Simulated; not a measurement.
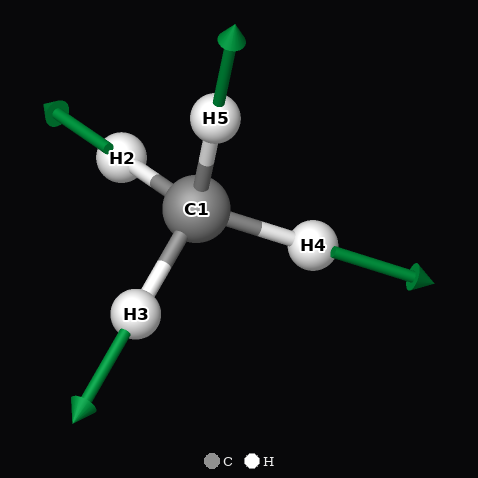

The arrows show one normal mode. Harmonic vibrations computed with RKS PBE0-D4/def2-TZVP at a stationary point of the same level.

### Describe the motion.

Mostly in-phase stretching of 4 C–H bonds.

### At what wavenumber does it lie?

3047 cm⁻¹; it is mode 6 of 9 counted from the lowest.

Run time: the PBE0-D4/def2-TZVP vibrational analysis behind this (5 atoms in its input) took 1.6 s (wall time) on 8 threads of Arm Neoverse V1. The host was shared with other jobs. The program was a development build.
